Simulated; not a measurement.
# MgH4: from a guess to a relaxed structure, part 2 of 3

Where does this trial cell of MgH4 go when cell and atoms are let free?

DFT PBE, scalar-relativistic, plane waves, PAW. Earlier steps stand in the parts before.

**3. Rough relaxation on the coarse mesh**

input.yaml reads:

```yaml
crystal:
  lattice:
    - [3.62764097, 0.0, 0.0]
    - [-1.81382049, 3.14162924, 0.0]
    - [0.0, 0.0, 4.11638706]
  atoms:
    - { symbol: Mg, position: [0.0, 0.0, 0.0] }
    - { symbol: H, position: [0.5, 0.0, 0.5] }
    - { symbol: H, position: [0.0, 0.5, 0.5] }
    - { symbol: H, position: [0.5, 0.5, 0.5] }
    - { symbol: H, position: [0.0, 0.0, 0.5] }
basis:
  ecutwfc: 420
kpoints:
  mp_grid: { grid: [6, 6, 4] }
hamiltonian:
  xc: pbe
scf:
  occupations: { method: gaussian, width: 0.1 }
  lower_state_search: "off"
output:
  forces: true
  stress: true
  eigenvalues: true
relax:
  adjacent_minimum: "off"
  f_tol: 0.04
  max_steps: 70
  cell: { stress_tol: 0.4 }
```

Started as:

```sh
dft run input.yaml --threads 1 --pin off --max-ram 2048MiB --backend cpu --events-out ev --progress --plain --runs-dir out
```

What it wrote:

```text
Warning: RAYON_NUM_THREADS=1 ignored (pool sized by the plan → 1); use --threads N
Engine: dft, x86_64-unknown-linux-gnu
Pseudopotentials: kind: paw
Pseudopotential: Mg, paw, valence charge 10, recommended cutoff 420 eV (normal), Mg.paw
Pseudopotential: H, paw, valence charge 1, recommended cutoff 420 eV (normal), H.paw
Functional definition: PBE
  parameter kappa = 0.804
  parameter beta = 0.06672455060314922
  exchange = pbe_x(kappa = kappa, mu = beta*pi^2/3)
  correlation = pbe_c(beta = beta)
Crystal: 5 atoms, lattice volume = 46.913 Å³
Basis set: ecut = 420 eV, 877 PW (Γ), exchange–correlation on 50×50×60 points (8 copies of the dense FFT grid, shifted against one another)
Bands: 12, of which v1, the nominal top of the filled ones, is band 7 counted from 1 (6 counted from 0)
Symmetry: 24 space group operations
Space group: P6/mmm (ITA 191), of the structure as read, at distance tolerance 3.6e-5 Å
k-points: 21 of 144
Non-local potential: Mg, projectors of the file, l = 0: 3, l = 1: 2, l = 2: 1
Non-local potential: H, projectors of the file, l = 0: 2, l = 1: 1
PAW form: soft (Blöchl's): semilocal exchange-correlation on the pseudo side does not see the compensation charge
PAW one-centre angular grid: Mg, 110 points (default); XC on 64 Gauss nodes
PAW one-centre angular grid: H, 110 points (default); XC on 64 Gauss nodes
Initial density: superposition of atomic densities (neutral atoms: chi_scale 0, normalization atom), corrected by the library's trained network
Initial wavefunctions: pseudopotential atomic-orbital guess
Functional: x = pbe(κ = 0.804, μ = 0.2195149727645171), c = pbe(β = 0.06672455060314922)
SCF iter   1: F=—  HF=-1982.454633 eV  |F-HF|=—  |Δ(HF+E_count)|=         —  Δρ=4.47e-3  dr2=1.25e-2  ethr=1.77e-3  ⟨swp⟩=5.1  Hψ=1488  notcnv=0
preconditioner: auto → none  [insulator: Δε(μ)=0.143 eV  Ē_g=8.500 eV  σ=0.100 eV  W_gap=0.65  n_scr=8 (ndim 8)  ℏωp=13.3 eV  f_vac=0.000  D(μ)=0.89/eV (n_scr^D=2)  ε∞_Penn≈3.4]
SCF iter   2: F=—  HF=-1982.452541 eV  |F-HF|=—  |Δ(HF+E_count)|=   2.09e-3  Δρ=9.16e-4  dr2=3.49e-4  ethr=8.94e-5  ⟨swp⟩=1.1  Hψ=426  notcnv=0  defer=2
SCF iter   3: F=—  HF=-1982.452986 eV  |F-HF|=—  |Δ(HF+E_count)|=   4.45e-4  Δρ=5.26e-4  dr2=7.65e-5  ethr=2.49e-6  ⟨swp⟩=2.5  Hψ=354  notcnv=0  defer=2
SCF iter   4: F=—  HF=-1982.453133 eV  |F-HF|=—  |Δ(HF+E_count)|=   1.47e-4  Δρ=1.83e-4  dr2=1.96e-5  ethr=5.46e-7  ⟨swp⟩=2.0  Hψ=278  notcnv=0  defer=2
SCF iter   5: F=—  HF=-1982.453148 eV  |F-HF|=—  |Δ(HF+E_count)|=   1.48e-5  Δρ=2.47e-5  dr2=1.80e-7  ethr=1.40e-7  ⟨swp⟩=2.0  Hψ=267  notcnv=0  defer=2
SCF iter   6: F=-1982.453148 eV  HF=-1982.453148 eV  |F-HF|=1.05e-8  |Δ(HF+E_count)|=   3.17e-7  Δρ=4.24e-6  dr2=2.36e-9  ethr=7.14e-10  ⟨swp⟩=7.0  Hψ=1126  notcnv=0
SCF 1 converged in 6 iterations: F = -1982.453148 eV  dr2 = 2.36e-9
relax step   1: F+E_penalty+E_count = -1982.45314791 eV  Δ(F+E_penalty+E_count) = +0.000e0 eV  max|allowed force component| = 5.341e-32 eV/Å  Δτ_max = 0.0000 Å  P = -11.254 GPa  Ω = 46.913 Å³  (6 SCF iters, dr2 threshold 1.00e-7 eV, accepted)
Crystal: 5 atoms, lattice volume = 40.646 Å³
Basis set: ecut = 420 eV, 793 PW (Γ), exchange–correlation on 50×50×60 points (8 copies of the dense FFT grid, shifted against one another)
Initial density: handed on by an earlier stage of this run
Initial wavefunctions: those handed on with the density
iter 1 solved again at ethr=7.99e-5 eV; its pass at ethr=3.10e-3 eV (dr2=1.12e-2 eV) is discarded
SCF iter   1: F=—  HF=-1982.858337 eV  |F-HF|=—  |Δ(HF+E_count)|=         —  Δρ=5.10e-3  dr2=1.12e-2  ethr=7.99e-5  ⟨swp⟩=1.0  Hψ=1908  notcnv=0
preconditioner: auto → none  [insulator: Δε(μ)=0.217 eV  Ē_g=9.474 eV  σ=0.100 eV  W_gap=0.83  n_scr=8 (ndim 8)  ℏωp=14.3 eV  f_vac=0.000  D(μ)=0.52/eV (n_scr^D=0)  ε∞_Penn≈3.3]
SCF iter   2: F=—  HF=-1982.854977 eV  |F-HF|=—  |Δ(HF+E_count)|=   3.36e-3  Δρ=1.12e-3  dr2=2.65e-4  ethr=7.99e-5  ⟨swp⟩=1.7  Hψ=279  notcnv=0
SCF iter   3: F=—  HF=-1982.854910 eV  |F-HF|=—  |Δ(HF+E_count)|=   6.71e-5  Δρ=6.04e-4  dr2=7.10e-5  ethr=1.89e-6  ⟨swp⟩=1.0  Hψ=254  notcnv=0
SCF iter   4: F=—  HF=-1982.854908 eV  |F-HF|=—  |Δ(HF+E_count)|=   1.87e-6  Δρ=6.04e-5  dr2=2.43e-6  ethr=5.07e-7  ⟨swp⟩=1.5  Hψ=264  notcnv=0
SCF iter   5: F=-1982.854908 eV  HF=-1982.854908 eV  |F-HF|=1.26e-8  |Δ(HF+E_count)|=   7.44e-7  Δρ=1.02e-5  dr2=2.76e-8  ethr=3.57e-9  ⟨swp⟩=6.1  Hψ=1281  notcnv=0
SCF 2 converged in 5 iterations: F = -1982.854908 eV  dr2 = 2.76e-8
relax step   2: F+E_penalty+E_count = -1982.85490762 eV  Δ(F+E_penalty+E_count) = -4.018e-1 eV  max|allowed force component| = 1.065e-30 eV/Å  Δτ_max = 0.0000 Å  P = -8.450 GPa  Ω = 40.646 Å³  energy of the carried Pulay correction = +4.545e-3 eV  (5 SCF iters, dr2 threshold 5.00e-7 eV, accepted)
Crystal: 5 atoms, lattice volume = 35.460 Å³
Basis set: ecut = 420 eV, 709 PW (Γ), exchange–correlation on 50×50×60 points (8 copies of the dense FFT grid, shifted against one another)
iter 1 solved again at ethr=3.70e-5 eV; its pass at ethr=3.10e-3 eV (dr2=5.18e-3 eV) is discarded
SCF iter   1: F=—  HF=-1983.070490 eV  |F-HF|=—  |Δ(HF+E_count)|=         —  Δρ=4.34e-3  dr2=5.21e-3  ethr=3.70e-5  ⟨swp⟩=1.0  Hψ=1867  notcnv=0
preconditioner: auto → none  [insulator: Δε(μ)=0.113 eV  Ē_g=10.406 eV  σ=0.100 eV  W_gap=0.57  n_scr=8 (ndim 8)  ℏωp=15.3 eV  f_vac=0.000  D(μ)=1.52/eV (n_scr^D=20)  ε∞_Penn≈3.2]
SCF iter   2: F=—  HF=-1983.069541 eV  |F-HF|=—  |Δ(HF+E_count)|=   9.49e-4  Δρ=1.50e-3  dr2=1.03e-3  ethr=3.70e-5  ⟨swp⟩=1.3  Hψ=267  notcnv=0
SCF iter   3: F=—  HF=-1983.069389 eV  |F-HF|=—  |Δ(HF+E_count)|=   1.52e-4  Δρ=1.11e-3  dr2=3.22e-4  ethr=7.39e-6  ⟨swp⟩=1.5  Hψ=273  notcnv=0
SCF iter   4: F=—  HF=-1983.069341 eV  |F-HF|=—  |Δ(HF+E_count)|=   4.81e-5  Δρ=1.04e-4  dr2=5.07e-6  ethr=2.30e-6  ⟨swp⟩=1.0  Hψ=253  notcnv=0
SCF iter   5: F=-1983.069341 eV  HF=-1983.069341 eV  |F-HF|=1.82e-8  |Δ(HF+E_count)|=   1.25e-7  Δρ=1.60e-5  dr2=4.52e-8  ethr=3.57e-9  ⟨swp⟩=4.4  Hψ=1186  notcnv=0
SCF 3 converged in 5 iterations: F = -1983.069341 eV  dr2 = 4.52e-8
relax step   3: F+E_penalty+E_count = -1983.06934093 eV  Δ(F+E_penalty+E_count) = -2.144e-1 eV  max|allowed force component| = 3.287e-31 eV/Å  Δτ_max = 0.0000 Å  P = -3.370 GPa  Ω = 35.460 Å³  energy of the carried Pulay correction = +8.782e-3 eV  (5 SCF iters, dr2 threshold 5.00e-7 eV, accepted)
Crystal: 5 atoms, lattice volume = 32.148 Å³
Basis set: ecut = 420 eV, 613 PW (Γ), exchange–correlation on 50×50×60 points (8 copies of the dense FFT grid, shifted against one another)
iter 1 solved again at ethr=1.78e-4 eV; its pass at ethr=3.10e-3 eV (dr2=2.50e-2 eV) is discarded
SCF iter   1: F=—  HF=-1983.199087 eV  |F-HF|=—  |Δ(HF+E_count)|=         —  Δρ=6.65e-3  dr2=2.50e-2  ethr=1.78e-4  ⟨swp⟩=1.0  Hψ=1886  notcnv=0
preconditioner: auto → none  [insulator: Δε(μ)=0.328 eV  Ē_g=11.038 eV  σ=0.100 eV  W_gap=0.54  n_scr=8 (ndim 8)  ℏωp=16.0 eV  f_vac=0.000  D(μ)=1.87/eV (n_scr^D=20)  ε∞_Penn≈3.1]
SCF iter   2: F=—  HF=-1983.189952 eV  |F-HF|=—  |Δ(HF+E_count)|=   9.13e-3  Δρ=2.36e-3  dr2=1.76e-3  ethr=1.78e-4  ⟨swp⟩=2.0  Hψ=377  notcnv=0
SCF iter   3: F=—  HF=-1983.189744 eV  |F-HF|=—  |Δ(HF+E_count)|=   2.08e-4  Δρ=7.44e-4  dr2=1.22e-4  ethr=1.26e-5  ⟨swp⟩=1.2  Hψ=280  notcnv=0
SCF iter   4: F=—  HF=-1983.189745 eV  |F-HF|=—  |Δ(HF+E_count)|=   1.02e-6  Δρ=4.55e-5  dr2=3.18e-7  ethr=3.57e-9  ⟨swp⟩=5.1  Hψ=1469  notcnv=0
SCF iter   5: F=-1983.189745 eV  HF=-1983.189745 eV  |F-HF|=3.92e-9  |Δ(HF+E_count)|=   2.24e-7  Δρ=8.84e-6  dr2=7.87e-9  ethr=2.27e-9  ⟨swp⟩=2.4  Hψ=868  notcnv=0
SCF 4 converged in 5 iterations: F = -1983.189745 eV  dr2 = 7.87e-9
relax step   4: F+E_penalty+E_count = -1983.18974515 eV  Δ(F+E_penalty+E_count) = -1.204e-1 eV  max|allowed force component| = 2.202e-31 eV/Å  Δτ_max = 0.0000 Å  P = +1.922 GPa  Ω = 32.148 Å³  energy of the carried Pulay correction = +1.160e-2 eV  (5 SCF iters, dr2 threshold 5.00e-7 eV, accepted)
Crystal: 5 atoms, lattice volume = 31.046 Å³
Basis set: ecut = 420 eV, 601 PW (Γ), exchange–correlation on 50×50×60 points (8 copies of the dense FFT grid, shifted against one another)
iter 1 solved again at ethr=5.44e-5 eV; its pass at ethr=3.10e-3 eV (dr2=7.61e-3 eV) is discarded
SCF iter   1: F=—  HF=-1983.103802 eV  |F-HF|=—  |Δ(HF+E_count)|=         —  Δρ=5.54e-3  dr2=7.70e-3  ethr=5.44e-5  ⟨swp⟩=1.0  Hψ=1896  notcnv=0
preconditioner: auto → none  [metal: Δε(μ)=0.032 eV  Ē_g=11.297 eV  σ=0.100 eV  W_gap=0.18  n_scr=2 (ndim 8)  ℏωp=16.3 eV  f_vac=0.000  D(μ)=2.76/eV (n_scr^D=34)]
SCF iter   2: F=—  HF=-1983.102936 eV  |F-HF|=—  |Δ(HF+E_count)|=   8.65e-4  Δρ=3.00e-3  dr2=2.22e-3  ethr=5.44e-5  ⟨swp⟩=1.0  Hψ=252  notcnv=0
SCF iter   3: F=—  HF=-1983.102654 eV  |F-HF|=—  |Δ(HF+E_count)|=   2.82e-4  Δρ=2.99e-4  dr2=7.00e-5  ethr=1.59e-5  ⟨swp⟩=1.0  Hψ=253  notcnv=0
SCF iter   4: F=—  HF=-1983.102605 eV  |F-HF|=—  |Δ(HF+E_count)|=   4.95e-5  Δρ=1.32e-4  dr2=2.40e-6  ethr=5.00e-7  ⟨swp⟩=1.3  Hψ=260  notcnv=0
iter 5 did not close the SCF: its close was put off for the readings that it lacked (scf_convergence_deferred on its scf_iter line)
SCF iter   5: F=-1983.102607 eV  HF=-1983.102607 eV  |F-HF|=3.44e-9  |Δ(HF+E_count)|=   1.86e-6  Δρ=1.74e-5  dr2=4.43e-8  ethr=1.72e-8  ⟨swp⟩=2.0  Hψ=298  notcnv=0
SCF iter   6: F=-1983.102607 eV  HF=-1983.102607 eV  |F-HF|=1.77e-10  |Δ(HF+E_count)|=   1.91e-8  Δρ=2.17e-6  dr2=6.18e-10  ethr=3.16e-10  ⟨swp⟩=1.6  Hψ=761  notcnv=0
SCF 5 converged in 6 iterations: F = -1983.102607 eV  dr2 = 6.18e-10
relax step   5: F+E_penalty+E_count = -1983.10260661 eV  Δ(F+E_penalty+E_count) = +8.714e-2 eV  max|allowed force component| = 2.498e-31 eV/Å  Δτ_max = 0.0000 Å  P = +6.169 GPa  Ω = 31.046 Å³  energy of the carried Pulay correction = +1.235e-2 eV  (6 SCF iters, dr2 threshold 5.00e-7 eV, rejected (line search))
Crystal: 5 atoms, lattice volume = 32.764 Å³
Basis set: ecut = 420 eV, 625 PW (Γ), exchange–correlation on 50×50×60 points (8 copies of the dense FFT grid, shifted against one another)
iter 1 solved again at ethr=3.21e-5 eV; its pass at ethr=3.10e-3 eV (dr2=4.49e-3 eV) is discarded
SCF iter   1: F=—  HF=-1983.207022 eV  |F-HF|=—  |Δ(HF+E_count)|=         —  Δρ=4.13e-3  dr2=4.57e-3  ethr=3.21e-5  ⟨swp⟩=1.3  Hψ=1899  notcnv=0
preconditioner: auto → none  [insulator: Δε(μ)=0.279 eV  Ē_g=10.914 eV  σ=0.100 eV  W_gap=0.54  n_scr=8 (ndim 8)  ℏωp=15.9 eV  f_vac=0.000  D(μ)=1.87/eV (n_scr^D=22)  ε∞_Penn≈3.1]
SCF iter   2: F=—  HF=-1983.206940 eV  |F-HF|=—  |Δ(HF+E_count)|=   8.18e-5  Δρ=2.10e-3  dr2=1.09e-3  ethr=3.21e-5  ⟨swp⟩=1.0  Hψ=252  notcnv=0
SCF iter   3: F=—  HF=-1983.206971 eV  |F-HF|=—  |Δ(HF+E_count)|=   3.11e-5  Δρ=1.23e-4  dr2=7.53e-6  ethr=7.78e-6  ⟨swp⟩=1.0  Hψ=252  notcnv=0
SCF iter   4: F=—  HF=-1983.206936 eV  |F-HF|=—  |Δ(HF+E_count)|=   3.54e-5  Δρ=1.75e-5  dr2=3.74e-8  ethr=5.38e-8  ⟨swp⟩=2.1  Hψ=313  notcnv=0
SCF iter   5: F=—  HF=-1983.206933 eV  |F-HF|=—  |Δ(HF+E_count)|=   2.45e-6  Δρ=4.00e-6  dr2=2.94e-9  ethr=2.29e-11  ⟨swp⟩=5.8  Hψ=1258  notcnv=0
SCF iter   6: F=-1983.206933 eV  HF=-1983.206933 eV  |F-HF|=5.46e-12  |Δ(HF+E_count)|=  5.00e-10  Δρ=3.41e-7  dr2=2.89e-11  ethr=2.10e-11  ⟨swp⟩=2.3  Hψ=861  notcnv=0
SCF 6 converged in 6 iterations: F = -1983.206933 eV  dr2 = 2.89e-11
relax step   6: F+E_penalty+E_count = -1983.20693347 eV  Δ(F+E_penalty+E_count) = -1.719e-2 eV  max|allowed force component| = 2.183e-30 eV/Å  Δτ_max = 0.0000 Å  P = +0.873 GPa  Ω = 32.764 Å³  energy of the carried Pulay correction = +1.091e-2 eV  (6 SCF iters, accepted)
Crystal: 5 atoms, lattice volume = 33.104 Å³
Basis set: ecut = 420 eV, 637 PW (Γ), exchange–correlation on 50×50×60 points (8 copies of the dense FFT grid, shifted against one another)
iter 1 solved again at ethr=6.55e-7 eV; its pass at ethr=3.10e-3 eV (dr2=9.17e-5 eV) is discarded
SCF iter   1: F=—  HF=-1983.207851 eV  |F-HF|=—  |Δ(HF+E_count)|=         —  Δρ=4.56e-4  dr2=7.16e-5  ethr=6.55e-7  ⟨swp⟩=2.2  Hψ=1691  notcnv=0
preconditioner: auto → none  [insulator: Δε(μ)=0.273 eV  Ē_g=10.828 eV  σ=0.100 eV  W_gap=0.54  n_scr=8 (ndim 8)  ℏωp=15.8 eV  f_vac=0.000  D(μ)=1.87/eV (n_scr^D=22)  ε∞_Penn≈3.1]
SCF iter   2: F=—  HF=-1983.207789 eV  |F-HF|=—  |Δ(HF+E_count)|=   6.12e-5  Δρ=1.63e-4  dr2=5.65e-6  ethr=5.11e-7  ⟨swp⟩=1.7  Hψ=274  notcnv=0
SCF iter   3: F=-1983.207788 eV  HF=-1983.207788 eV  |F-HF|=5.85e-8  |Δ(HF+E_count)|=   1.44e-6  Δρ=3.94e-5  dr2=3.01e-7  ethr=3.57e-9  ⟨swp⟩=6.3  Hψ=1280  notcnv=0
SCF 7 converged in 3 iterations: F = -1983.207788 eV  dr2 = 3.01e-7
relax step   7: F+E_penalty+E_count = -1983.20778781 eV  Δ(F+E_penalty+E_count) = -8.543e-4 eV  max|allowed force component| = 3.681e-31 eV/Å  Δτ_max = 0.0000 Å  P = +0.197 GPa  Ω = 33.104 Å³  energy of the carried Pulay correction = +1.059e-2 eV  (3 SCF iters, dr2 threshold 5.00e-7 eV, accepted)
Basis set: ecut = 420 eV, 637 PW (Γ), exchange–correlation on 48×48×54 points (8 copies of the dense FFT grid, shifted against one another)
Initial wavefunctions: pseudopotential atomic-orbital guess (no wavefunctions were taken with the density)
iter 1 solved again at ethr=1.33e-7 eV; its pass at ethr=3.10e-3 eV (dr2=1.86e-5 eV) is discarded
SCF iter   1: F=—  HF=-1983.200447 eV  |F-HF|=—  |Δ(HF+E_count)|=         —  Δρ=5.86e-4  dr2=1.20e-5  ethr=1.33e-7  ⟨swp⟩=2.6  Hψ=2069  notcnv=0
preconditioner: auto → none  [insulator: Δε(μ)=0.273 eV  Ē_g=10.832 eV  σ=0.100 eV  W_gap=0.54  n_scr=8 (ndim 8)  ℏωp=15.8 eV  f_vac=0.000  D(μ)=1.87/eV (n_scr^D=22)  ε∞_Penn≈3.1]
SCF iter   2: F=—  HF=-1983.200585 eV  |F-HF|=—  |Δ(HF+E_count)|=   1.38e-4  Δρ=2.97e-4  dr2=2.84e-6  ethr=8.59e-8  ⟨swp⟩=2.0  Hψ=299  notcnv=0
SCF iter   3: F=—  HF=-1983.200607 eV  |F-HF|=—  |Δ(HF+E_count)|=   2.20e-5  Δρ=1.86e-5  dr2=3.42e-8  ethr=2.03e-8  ⟨swp⟩=2.0  Hψ=307  notcnv=0
SCF iter   4: F=-1983.200607 eV  HF=-1983.200607 eV  |F-HF|=1.30e-9  |Δ(HF+E_count)|=   5.52e-8  Δρ=2.12e-6  dr2=3.97e-10  ethr=2.29e-11  ⟨swp⟩=5.7  Hψ=1112  notcnv=0
SCF 8 converged in 4 iterations: F = -1983.200607 eV  dr2 = 3.97e-10
relax step   8: F+E_penalty+E_count = -1983.20060724 eV  Δ(F+E_penalty+E_count) = +7.181e-3 eV  max|allowed force component| = 9.203e-32 eV/Å  Δτ_max = 0.0000 Å  P = +0.115 GPa  Ω = 33.104 Å³  stress off target by 1.68e-1 GPa  SCF on the basis re-selected at this cell (its energy is not comparable with the rows above)  (4 SCF iters)
basis re-selected at this cell: Δ(F+E_penalty+E_count) = +7.181e-3 eV, ΔP = -0.082 GPa vs the last step (what re-selecting the basis moved, of the pressure what is left beyond the Pulay correction that the steps carried, after the strain that the cell walked since its last selection, with what the two solves' SCF thresholds leave and, on support functions, any second-order correction that the steps lacked; it is no measure of the basis error at this ecutwfc). The dense FFT grid was sized anew with the basis: this SCF ran on 24×24×27 points, the steps before it on 25×25×30, so part of this shift can come from that change (see relax.cell in the input reference). This SCF's stress stands 1.68e-1 GPa from its target on what of the cell is left free (relax.cell.stress_tol is 4.00e-1 GPa) and its largest allowed force component is 9.20e-32 eV/Å (relax.f_tol is 4.00e-2 eV/Å): within both
SCF converged after 4 iterations
Free energy (F): -1983.200607 eV
Harris-Foulkes:  -1983.200607 eV  (|F-HF|=1.30e-9)
Internal energy: -1983.191253 eV  (E = F + TS)
E sigma→0 (E₀):  -1983.195930 eV
Entropy (-TS):   -0.009354 eV (-1.871 meV/atom)
Fermi energy:    5.334363 eV
--- Per-component energies (eV) ---
  E_band       = -366.460254
  E_kinetic    = 125.984056
  E_local      = -1658.472811  (includes V_loc(G=0)·N_el)
  E_nonlocal   = 100.580419
  E_hartree    = 589.177725
  E_xc         = -63.732662
  E_vxc        = -82.607656  (∫ρ·V_xc dr)
  E_paw        = -294.091466  (= ΣΔE_a)
  E_vpaw       = -30.295603  (= ΣTr[D̂ρ^β])
  E_aug_tail   = -0.003933  (compensation charges beyond the density's cutoff)
  E_ewald      = -782.632580
  E_smearing   = -0.009354  (= −TS)
  E_closure    = -0.000000  (closes the sum)
  Σ components = -1983.200607   (vs F -1983.200607, Δ=0.00e0)
--- Forces (eV/Å), atoms counted from 1 ---
  atom   1  Mg     0.00000000     0.00000000     0.00000000
  atom   2  H      0.00000000     0.00000000     0.00000000
  atom   3  H      0.00000000     0.00000000     0.00000000
  atom   4  H      0.00000000     0.00000000     0.00000000
  atom   5  H      0.00000000     0.00000000     0.00000000
  max |Σ_I F_I| component: 2.96e-31 eV/Å
--- Stress (GPa, compression-positive) ---
        0.168335      -0.000000       0.000000
       -0.000000       0.168335       0.000000
        0.000000       0.000000       0.007221
  P = ⅓ Tr σ = 0.1146 GPa (1.146 kbar)
--- Band table (eV; the first three rows and the last of 21) ---
  k-point 0: bands = ["-70.8529", "-37.6167", "-37.5886", "-37.5886", "-7.3563", "3.7726", "6.1693", "9.2755", "9.7986", "9.7986", "16.0672", "16.0672"]
  k-point 1: bands = ["-70.8529", "-37.6179", "-37.5886", "-37.5886", "-7.1269", "1.4235", "9.2828", "9.9429", "9.9429", "9.9435", "16.3854", "16.3854"]
  k-point 2: bands = ["-70.8528", "-37.6191", "-37.5885", "-37.5885", "-6.8625", "0.1488", "9.4649", "10.1011", "10.1011", "15.0929", "15.8024", "16.8513"]
  k-point 20: bands = ["-70.8496", "-37.6140", "-37.6121", "-37.6121", "-0.6560", "-0.0268", "-0.0268", "6.3755", "6.3755", "8.2018", "13.8671", "20.4249"]
--- Relaxed structure (7 steps of the walk, 6 accepted, 1 SCFs on fresh bases) ---
  F+E_penalty+E_count = -1983.20060724 eV   max|allowed force component| = 9.203e-32 eV/Å   (the final SCF, on the basis selected at the relaxed cell)
  cell:  # Å, volume = 33.1039 Å³
    - [3.0986661145916217, 2.46581141281772e-9, 0.0]
    - [-1.5493330594312662, 2.683523571849461, 0.0]
    - [0.0, 0.0, 3.981065465561908]
  atoms:
    - { symbol: Mg, position: [-2.0216354251502765e-36, -1.9859792734259554e-35, 0.0] }
    - { symbol: H, position: [0.49999999999999994, 5.169878828456423e-26, 0.49999999999999983] }
    - { symbol: H, position: [0.0, 0.4999999999999999, 0.49999999999999983] }
    - { symbol: H, position: [0.49999999999999994, 0.4999999999999999, 0.49999999999999983] }
    - { symbol: H, position: [8.993954783932143e-36, 5.996252532682908e-35, 0.49999999999999983] }
```

It took 5 s on 1 thread of AMD EPYC 7R13 (Zen 3), shared host; peak memory 0.35 GiB.

Step by step:

```csv
step,energy from step 1 (eV/cell),largest force component (eV/Å),pressure (GPa),volume (Å³)
1,0.0000,0.0000,-11.25,46.91
2,-0.4018,0.0000,-8.45,40.65
3,-0.6162,0.0000,-3.37,35.46
4,-0.7366,0.0000,1.92,32.15
5,-0.6495,0.0000,6.17,31.05
6,-0.7538,0.0000,0.87,32.76
7,-0.7546,0.0000,0.20,33.10
8,-0.7475,0.0000,0.11,33.10
```

Step 1 is the start. Step 8 repeats the geometry before it on a plane-wave basis chosen anew for that cell, so its energy need not be comparable with the rows above. Step 5 was tried and not accepted.

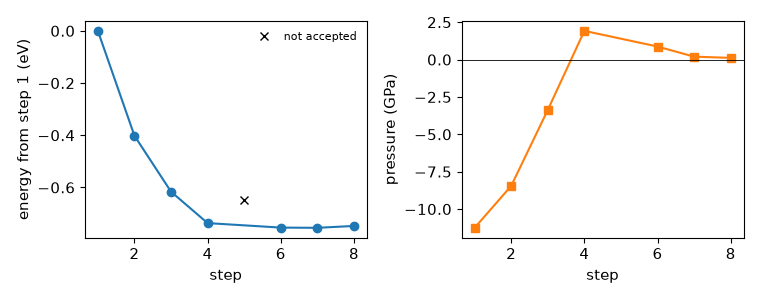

Energy and pressure along the relaxation.

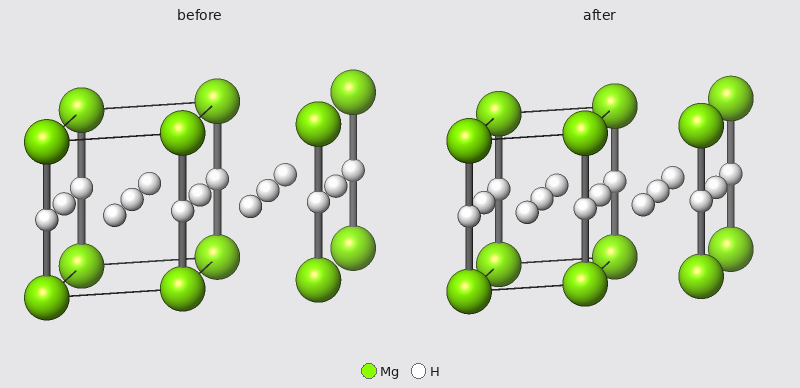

Before and after, at one scale.

|  | before | after | change |
| --- | --- | --- | --- |
| a (Å) | 3.628 | 3.099 | -14.6 % |
| b (Å) | 3.628 | 3.099 | -14.6 % |
| c (Å) | 4.116 | 3.981 | -3.3 % |
| volume (Å³/atom) | 9.38 | 6.62 | -29.4 % |
| shortest distance (Å) | 1.814 | 1.549 | -14.6 % |
| space group (0.01 Å) | P6/mmm | P6/mmm | same |

The run keeps the 24 symmetry operations of the start, so it could not have lowered the symmetry.

(Part 2 of 3 ends here.)
